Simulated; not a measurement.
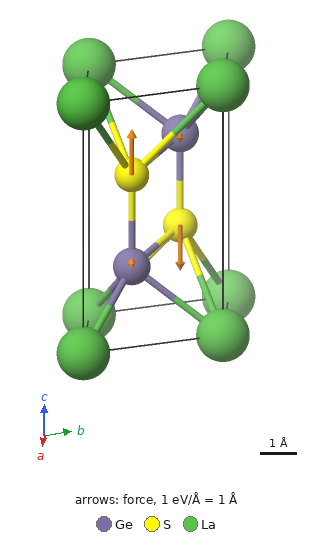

Starting geometry of crystalline LaGe2S2 (a generated structure, set up in P-3m1) with the computed forces as orange arrows. A ball-and-stick model of the cell of the calculation, reduced to other axes, seen from a free direction. Lengths and directions refer to the drawn axes.

The start is a swapped structure.

Level of theory: DFT, PAW plane waves, PBE.

Input
```yaml
crystal:
  lattice:
    - [2.236055, 3.87296, 0.0]
    - [-2.236055, 3.87296, 0.0]
    - [0.0, 0.0, 7.298791]
  atoms:
    - { symbol: Ge, position: [0.3333, 0.3334, 0.27192] }
    - { symbol: Ge, position: [0.6667, 0.6666, 0.72808] }
    - { symbol: S, position: [0.3333, 0.3334, 0.6387] }
    - { symbol: S, position: [0.6667, 0.6666, 0.3613] }
    - { symbol: La, position: [0.0, 0.0, 0.0] }
  symmetry: { tolerance: 0.0003 }
kpoints:
  mp_grid: { grid: [8, 8, 5], shift: [0, 0, 0] }
magnetization:
  spin_polarized: false
scf:
  occupations: { method: fermi_dirac, width: 0.0497 }
  lower_state_search: "off"
hamiltonian:
  pseudopotentials: { kind: paw }
  xc: pbe
basis:
  ecutwfc: 420
  fft_grid_basis: typed
relax:
  max_steps: 80
  cell: { p_target: 0.0 }
output:
  forces: true
  stress: true
  eigenvalues: true
  bader: true
  populations: true
  elf: true
  write_potential: true
  volumetric_format: npy
  dos:
    e_range: [-12, 8]
    de: 0.05
    projected: { site_lists: { Ge: [Ge], La: [La], S: [S] } }
  write_density: true
checkpoint:
  read: saved_state
```

Run as
```bash
dft run input.yaml --threads 2 --pin off --max-ram 3584MiB --backend cpu --events-out ev --progress --plain --runs-dir out
```

### Is this structure relaxed? If not, where do the atoms go?

It isn't relaxed: the largest force vector, on S atoms, is 1.34 eV/Å. The atoms end up moving mostly along the starting forces (cosine between the two patterns 1.00). The largest moves relative to the cell, 0.35 Å, are those of S3 and S4. S4 goes along −c. By element the largest moves are S 0.35 Å, Ge 0.07 Å. La stays in place. The volume changes by −9.4 %, with a = b 4.472 → 4.813 Å (+7.6 %), c 7.299 → 5.710 Å (−21.8 %). Near-neighbour distances that change, for instance: S3–La5 3.691 → 3.267 Å, Ge1–S3 2.677 → 2.374 Å, Ge1–S4 2.663 → 2.780 Å, Ge1–La5 3.257 → 3.216 Å. The space group stays P-3m1 (No. 164). After 9 accepted moves (12 points after the start) the energy has fallen by 1.238 eV per cell of the calculation. Largest force component: 1.3 eV/Å at the start, 0.001 eV/Å at the end. The pressure goes from −2.64 to −0.01 GPa. The line search rejected the trial step at point 6 of the run, counted from 0. At 2 points the geometry stayed and the basis and grid were re-selected for the new cell (energy shift of 1.5 meV per cell of the calculation at most each time).

The run behind this (5 atoms in its input) took 1.8 min (wall time) on 2 threads of Arm Neoverse V2. The host was shared, and the program was a development build.
